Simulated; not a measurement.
**MoTe2: single-point calculation**

MoTe2 (slab, 3 atoms in the cell), set up with DFT, PBE, plane waves, PAW.

The geometry comes from this level: r2SCAN.

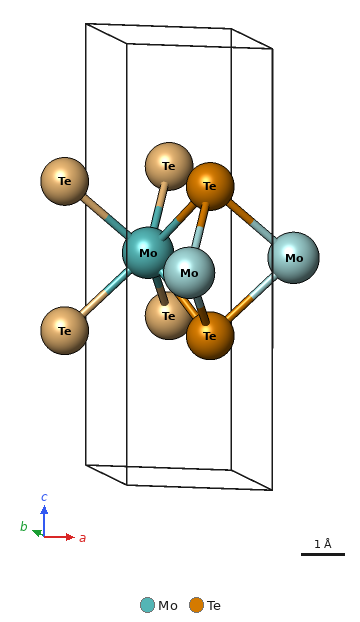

Figure 1. The structure (ball-and-stick view of the cell of the calculation, with the vacuum cut short, seen slightly off an axis; neighbours outside the cell are drawn fainter). Near neighbours in the crystal (not all of them lie inside the picture): Mo has 6 Te at 2.73 Å; Te has 3 Mo at 2.73 Å.

**The input**
```yaml
crystal:
  lattice:
    - [3.5613614769, 0.0, 0.0]
    - [-1.7806807384, 3.084229511, 0.0]
    - [0.0, 0.0, 31.5341825584]
  atoms:
    - { symbol: Mo, position: [0.3333333333, 0.6666666667, 0.2854045759] }
    - { symbol: Te, position: [0.6666666667, 0.3333333333, 0.342137729] }
    - { symbol: Te, position: [0.6666666667, 0.3333333333, 0.2286714228] }
  periodic: [true, true, false]
kpoints:
  mp_grid: { grid: [6, 6, 1] }
hamiltonian:
  xc: pbe
scf:
  occupations: { method: fixed }
  n_extra_bands: 4
  max_iter: 59
output:
  forces: true
  stress: true
  eigenvalues: true
total_charge: 1
```

Hardware: 4 threads of Arm Neoverse N1, 98 GiB of memory available, shared host.

Launched with:
```bash
dft run input.yaml --threads 4 --pin off --max-ram 4608MiB --backend cpu --events-out ev --progress --plain --runs-dir out
```

**What the program printed**
```
Error: inconsistent input (scf.occupations.method, magnetization): a σ = 0 step fill (method: fixed, or a smearing width below the step floor) cannot realise an odd electron count (45) without a locked total moment — the per-k integer fill puts the same N_el/2 bands in each spin channel; set magnetization.spin_polarized: true with magnetization.spin_locking.lock_magnetization: hard and an odd magnetization.initial_magnetization (the unpaired electron then fills one channel), or use a smearing method with a finite width, such as fermi_dirac
```

**What the run reported**

| quantity | value |
| --- | --- |
| outcome | refused by the program |

Some settings of this run were drawn to be unusual or wrong. The program refused the input: “inconsistent input (scf.occupations.method, magnetization): a σ = 0 step fill (method: fixed, or a smearing width below the step floor) cannot realise an odd electron count (45) without a locked total moment — the per-k integer fill puts the same N_el/2 bands in each spin channel …”

Run time: the run behind this (3 atoms in its input) lasted 0.08 s of wall time on 4 threads of Arm Neoverse N1. The machine was shared with other jobs. The program was a development build.
